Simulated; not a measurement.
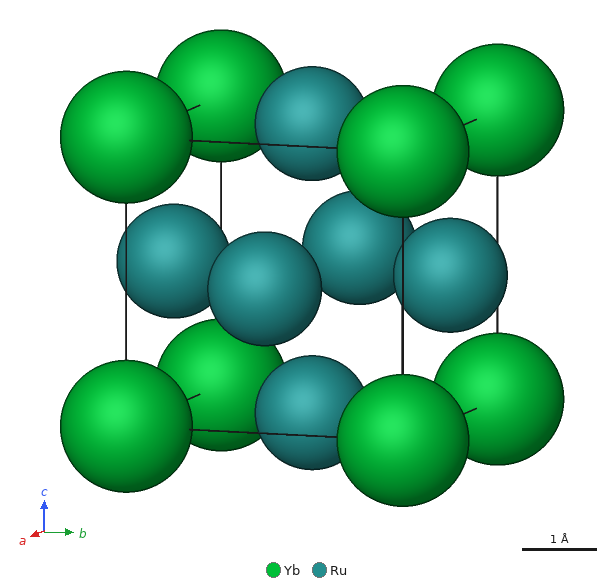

A spheres-only rendering, viewed slightly off an axis. The box is the conventional unit cell; atoms on or close to its faces, edges and corners are drawn wherever they repeat.

YbRu$_{3}$, Cu₃Au (L1₂) type, space group Pm-3m (No. 221), a = 4.001 Å, b = 4.001 Å, c = 4.001 Å, α = 90.00°, β = 90.00°, γ = 90.00°. The cell started as a structure type filled with these elements by a generator (whether the compound takes this form wasn't checked). The cell was then set to another volume. The program was used for an electronic-structure calculation on it.

This one geometry was computed with an electronic-structure code (DFT, plane waves, PAW) at five levels of theory: PBE, PBEsol, LDA, r2SCAN and PBE with spin-orbit coupling.

Question: Which level gives the highest pressure at this volume, and what does that say about its equilibrium volume?

Answer: Highest: PBE (0.1 GPa) and PBE with spin-orbit coupling (-0.1 GPa), which points to the largest equilibrium volume. Lowest, with the smallest volume: LDA (-13.2 GPa). Levels within 0.5 GPa of each other can't be told apart.

Question: How does the band gap change with the level of theory?

Answer: All levels give a metal.

Question: Collect the results in a table.

Answer:
| level | cutoff (eV) | k-mesh of the run's cell | gap (eV) | pressure (GPa) |
| --- | --- | --- | --- | --- |
| PBE | 420 | 8×8×8 | metal | 0.1 |
| PBEsol | 420 | 8×8×8 | metal | -8.2 |
| LDA | 420 | 8×8×8 | metal | -13.2 |
| r2SCAN | 500 | 8×8×8 | metal | -4.4 |
| PBE with spin-orbit coupling | 420 | 8×8×8 | metal | -0.1 |

Gaps are taken on the k-mesh, the band path or extra points of each run.

Wall times with 4 atoms in the input: PBE single point, 3.5 s; PBEsol single point, 4.5 s; LDA single point, 5.5 s; r2SCAN single point, 13 s; PBE single point with spin-orbit coupling, 67 s. They ran on 2 threads of Arm Neoverse V1. Launch command: `dft run input.yaml --threads 2 --pin off --max-ram 2662MiB --backend cpu --events-out ev --progress --plain --runs-dir out`. Each time covers all that its run computed. The hosts were shared, so the times are rough. The program was a development build.
